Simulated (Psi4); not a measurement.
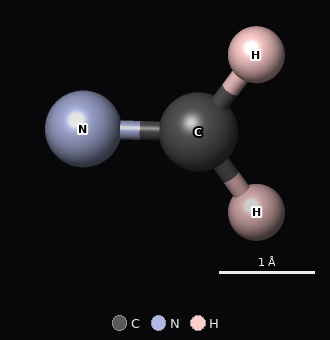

*The structure as given in the input (ball-and-stick view, seen at a tilt).*

## Property calculation, with input and output: CH2N (part 1 of 2)

- system: CH2N, multiplicity 2
- method: PBE0/pcseg-4, UKS (Psi4 1.11)

The geometry comes from this level: GFN2-xTB.

Input file (job.inp)
```
memory 1600 mb

molecule mol {
  0 2
  C      0.002710     0.001910    -0.000060
  N      0.728320     0.589110     0.775720
  H     -0.865040     0.458820    -0.492030
  H      0.134020    -1.049840    -0.283630
  symmetry c1
}

set {
  reference uks
  puream true
  scf_type df
  dft_radial_points 99
  dft_spherical_points 590
  maxiter 150
}

result, w = energy("pbe0/pcseg-4", return_wfn=True)
oeprop(w, "DIPOLE", "QUADRUPOLE", "MULLIKEN_CHARGES", "LOWDIN_CHARGES", title="PBE0")
```

Command:
```bash
psi4 job.inp job.out -n 1
```

Output
```
Psi4 1.11 release

   => Loading Basis Set <=

    Name: PCSEG-4
    Role: ORBITAL
    Keyword: BASIS

         ---------------------------------------------------------
                                   SCF
                              UKS Reference
                        1 Threads,   1525 MiB Core
         ---------------------------------------------------------

  ==> Geometry <==

    Molecular point group: c1
    Full point group: C1

    Geometry (in Angstrom), charge = 0, multiplicity = 2:

       Center              X                  Y                   Z               Mass
    ------------   -----------------  -----------------  -----------------  -----------------
         C           -0.336152632735    -0.272072004224    -0.359819958285    12.000000000000
         N            0.389457367265     0.315127995776     0.415960041715    14.003074004430
         H           -1.203902632735     0.184837995776    -0.851789958285     1.007825032230
         H           -0.204842632735    -1.323822004224    -0.643389958285     1.007825032230

  Running in c1 symmetry.

  Rotational constants: A =     10.08346  B =      1.34693  C =      1.18822 [cm^-1]
  Rotational constants: A = 302294.51304  B =  40379.99692  C =  35621.84282 [MHz]
  Nuclear repulsion =   28.021144462925697

  Charge       = 0
  Multiplicity = 2
  Electrons    = 15
  Nalpha       = 8
  Nbeta        = 7

  ==> Algorithm <==

  SCF Algorithm Type is DF.
  DIIS enabled.
  MOM disabled.
  Fractional occupation disabled.
  Guess Type is SAD.
  Energy threshold   = 1.00e-06
  Density threshold  = 1.00e-06
  Integral threshold = 1.00e-12

  ==> Primary Basis <==

  Basis Set: PCSEG-4
    Blend: PCSEG-4
    Number of shells: 80
    Number of basis functions: 324
    Number of Cartesian functions: 428
    Spherical Harmonics?: true
    Max angular momentum: 5

  ==> DFT Potential <==

   => LibXC <=

    Version 7.1.2

   => Composite Functional: PBE0 <=

    PBE0 Hyb-GGA Exchange-Correlation Functional

    Deriv               =              1
    GGA                 =           TRUE
    Meta                =          FALSE

    Exchange Hybrid     =           TRUE
    MP2 Hybrid          =          FALSE

   => Exchange Functionals <=

    0.7500   Perdew, Burke & Ernzerhof

   => Exact (HF) Exchange <=

    0.2500               HF

   => Correlation Functionals <=

    1.0000   Perdew, Burke & Ernzerhof

   => LibXC Density Thresholds  <==

    XC_HYB_GGA_XC_PBEH:  1.00E-15

   => Molecular Quadrature <=

    Radial Scheme          =       TREUTLER
    Pruning Scheme         =           NONE
    Nuclear Scheme         =       TREUTLER

    Blocking Scheme        =         OCTREE
    BS radius alpha        =              1
    Pruning alpha          =              1
    Radial Points          =             99
    Spherical Points       =            590
    Total Points           =         227475
    Total Blocks           =           1696
    Max Points             =            256
    Max Functions          =            318
    Weights Tolerance      =       1.00E-15

   => Loading Basis Set <=

    Name: (PCSEG-4 AUX)
    Role: JKFIT
    Keyword: DF_BASIS_SCF

  ==> Integral Setup <==

  DFHelper Memory: AOs need 0.389 GiB; user supplied 0.389 GiB.
  SCF_SUBTYPE=INCORE selected. In-core MEM_DF algorithm will be used.
  Using in-core AOs.

  ==> MemDFJK: Density-Fitted J/K Matrices <==

    J tasked:                   Yes
    K tasked:                   Yes
    wK tasked:                   No
    Memory [MiB]:               398
    Algorithm:                 Core
    Schwarz Cutoff:           1E-12
    Mask sparsity (%):       0.6211
    Fitting Condition:        1E-10

   => Auxiliary Basis Set <=

  Basis Set: (PCSEG-4 AUX)
    Blend: CC-PV5Z-JKFIT
    Number of shells: 98
    Number of basis functions: 458
    Number of Cartesian functions: 668
    Spherical Harmonics?: true
    Max angular momentum: 6

  Cached 33.4% of DFT collocation blocks in 0.598 [GiB].

  Minimum eigenvalue in the overlap matrix is 1.2385761482E-05.
  Reciprocal condition number of the overlap matrix is 1.2437415671E-06.
    Using symmetric orthogonalization.

  ==> Pre-Iterations <==

  SCF Guess: Superposition of Atomic Densities via on-the-fly atomic UHF (no occupation information).

   -------------------------
    Irrep   Nso     Nmo
   -------------------------
     A        324     324
   -------------------------
    Total     324     324
   -------------------------

  ==> Iterations <==

                           Total Energy        Delta E     RMS |[F,P]|

   @DF-UKS iter SAD:   -93.30979460212022   -9.33098e+01   0.00000e+00
   @DF-UKS iter   1:   -93.76611892290263   -4.56324e-01   1.66481e-03 ADIIS/DIIS
   @DF-UKS iter   2:   -93.74958966649014    1.65293e-02   1.72484e-03 ADIIS/DIIS
   @DF-UKS iter   3:   -93.89882685047127   -1.49237e-01   4.55270e-04 ADIIS/DIIS
   @DF-UKS iter   4:   -93.90802654036305   -9.19969e-03   1.31932e-04 ADIIS/DIIS
   @DF-UKS iter   5:   -93.90898195118434   -9.55411e-04   1.60468e-05 DIIS
   @DF-UKS iter   6:   -93.90903257746292   -5.06263e-05   7.09796e-06 DIIS
   @DF-UKS iter   7:   -93.90904870767530   -1.61302e-05   3.93114e-06 DIIS
   @DF-UKS iter   8:   -93.90905610687579   -7.39920e-06   9.86038e-07 DIIS
   @DF-UKS iter   9:   -93.90905649112371   -3.84248e-07   1.24295e-07 DIIS
  Energy and wave function converged.

  ==> Post-Iterations <==

   Electrons on quadrature grid:
      Nalpha   =    8.0000000015 ; deviation = 1.544e-09
      Nbeta    =    7.0000000034 ; deviation = 3.410e-09
      Ntotal   =   15.0000000050 ; deviation = 4.954e-09

   @Spin Contamination Metric:   1.127856735E-02
   @S^2 Expected:                7.500000000E-01
   @S^2 Observed:                7.612785674E-01
   @S   Expected:                5.000000000E-01
   @S   Observed:                5.000000000E-01

    Orbital Energies [Eh]
    ---------------------

    Alpha Occupied:

       1A    -14.420947     2A    -10.271356     3A     -0.961324
       4A     -0.633808     5A     -0.515115     6A     -0.407425
       7A     -0.377644     8A     -0.284294

    Alpha Virtual:

       9A     -0.019695    10A      0.008415    11A      0.040621
      12A      0.048220    13A      0.061748    14A      0.090018
      15A      0.110948    16A      0.135120    17A      0.147833
      18A      0.177513    19A      0.182191    20A      0.194274
      21A      0.213427    22A      0.222677    23A      0.271242
      24A      0.282435    25A      0.282546    26A      0.300366
      27A      0.309400    28A      0.341058    29A      0.391081
      30A      0.393733    31A      0.422136    32A      0.424046
      33A      0.438616    34A      0.477368    35A      0.485879
      36A      0.506881    37A      0.515585    38A      0.533318
      39A      0.571156    40A      0.578404    41A      0.594281
      42A      0.649254    43A      0.662969    44A      0.664194
      45A      0.697803    46A      0.716262    47A      0.743486
      48A      0.775462    49A      0.799395    50A      0.922761
      51A      0.950228    52A      0.983535    53A      1.020480
      54A      1.024867    55A      1.042579    56A      1.084754
      57A      1.099892    58A      1.103751    59A      1.140162
      60A      1.155927    61A      1.186476    62A      1.211055
      63A      1.245229    64A      1.282696    65A      1.313383
      66A      1.314579    67A      1.347388    68A      1.402568
      69A      1.405294    70A      1.428305    71A      1.464676
      72A      1.473096    73A      1.518388    74A      1.520224
      75A      1.585506    76A      1.619878    77A      1.669211
      78A      1.669851    79A      1.674695    80A      1.767098
      81A      1.791878    82A      1.848399    83A      1.853592
      84A      1.891557    85A      2.021864    86A      2.022448
      87A      2.060396    88A      2.152723    89A      2.165506
      90A      2.187336    91A      2.188749    92A      2.193081
      93A      2.233521    94A      2.342479    95A      2.351947
      96A      2.506511    97A      2.518522    98A      2.536939
      99A      2.692671   100A      2.847083   101A      2.865069
     102A      2.871494   103A      2.943842   104A      2.962014
     105A      2.999875   106A      3.039900   107A      3.072330
     108A      3.079260   109A      3.184981   110A      3.250610
     111A      3.270637   112A      3.289820   113A      3.326212
     114A      3.377386   115A      3.378051   116A      3.393286
     117A      3.483436   118A      3.485089   119A      3.525136
     120A      3.623962   121A      3.688506   122A      3.750416
     123A      3.847568   124A      3.874153   125A      3.952082
     126A      4.032580   127A      4.036374   128A      4.093515
     129A      4.131301   130A      4.218212   131A      4.239119
     132A      4.241375   133A      4.274852   134A      4.348738
     135A      4.350782   136A      4.351295   137A      4.358494
     138A      4.432999   139A      4.500078   140A      4.537291
     141A      4.553704   142A      4.559670   143A      4.574702
     144A      4.601772   145A      4.770912   146A      4.865165
     147A      4.903165   148A      4.937908   149A      4.947066
     150A      4.951685   151A      5.013615   152A      5.190016
     153A      5.267483   154A      5.290601   155A      5.355378
     156A      5.410894   157A      5.443509   158A      5.453829
     159A      5.471890   160A      5.590569   161A      5.604710
     162A      5.965631   163A      5.974076   164A      6.052165
     165A      6.077893   166A      6.109239   167A      6.225985
     168A      6.393444   169A      6.420635   170A      6.442706
     171A      6.568926   172A      6.582409   173A      6.676339
     174A      6.693195   175A      6.829094   176A      6.934866
     177A      6.949932   178A      6.997274   179A      7.188652
     180A      7.247464   181A      7.337813   182A      7.488597
     183A      7.771395   184A      8.300423   185A      8.303366
     186A      8.479236   187A      8.509488   188A      8.604641
     189A      8.776009   190A      8.777901   191A      8.802559
     192A      8.930907   193A      8.935705   194A      8.980820
     195A      8.983779   196A      9.108082   197A      9.171121
     198A      9.467760   199A      9.548204   200A      9.636401
     201A     10.095173   202A     10.252057   203A     10.271853
     204A     10.468855   205A     10.508105   206A     10.588791
     207A     10.592208   208A     10.672594   209A     10.842724
     210A     10.941329   211A     11.013148   212A     11.118751
     213A     11.200371   214A     11.212139   215A     11.255329
     216A     11.318541   217A     11.384223   218A     11.412732
     219A     11.446135   220A     11.446243   221A     11.479062
     222A     11.482418   223A     11.491898   224A     11.539331
     225A     11.615380   226A     11.682199   227A     11.715746
     228A     11.767545   229A     11.956997   230A     11.977096
     231A     11.996437   232A     12.043872   233A     12.189835
     234A     12.194682   235A     12.386862   236A     12.387326
     237A     12.477377   238A     12.484441   239A     12.500059
     240A     12.514800   241A     12.519862   242A     12.530175
     243A     12.550646   244A     12.728043   245A     12.822443
     246A     13.018674   247A     13.156218   248A     13.171815
     249A     13.204300   250A     13.273280   251A     13.514290
     252A     13.518752   253A     13.649439   254A     13.684743
     255A     13.749517   256A     13.816954   257A     14.045252
     258A     14.361846   259A     14.379826   260A     14.387346
     261A     14.735854   262A     14.752133   263A     14.786762
     264A     14.791812   265A     14.833357   266A     15.099956
     267A     15.299543   268A     15.407130   269A     15.430315
     270A     15.493565   271A     15.818373   272A     15.828079
     273A     16.001613   274A     16.122964   275A     16.173579
     276A     16.508347   277A     16.798887   278A     16.799816
     279A     16.818824   280A     16.822016   281A     16.931073
     282A     17.010107   283A     17.033822   284A     17.153288
     285A     17.170395   286A     17.293803   287A     17.348555
     288A     17.612955   289A     17.761011   290A     18.417117
     291A     18.568167   292A     18.574640   293A     18.595028
     294A     18.707633   295A     19.088164   296A     19.588025
     297A     20.005344   298A     20.071532   299A     20.104190
     300A     21.191980   301A     23.477569   302A     23.488544
     303A     23.581104   304A     24.097171   305A     24.636794
     306A     24.814591   307A     32.398505   308A     32.690927
     309A     32.836149   310A     33.294207   311A     34.146752
     312A     38.151485   313A     42.072230   314A     47.870261
     315A     47.915308   316A     48.128024   317A     48.209703
     318A     48.537866   319A     91.130321   320A     91.135631
```

Run time: the Psi4 run behind this (4 atoms in its input) took 68 s of wall time on one thread of Intel Xeon Platinum 8488C (Sapphire Rapids). The host was shared, so the time is rough.
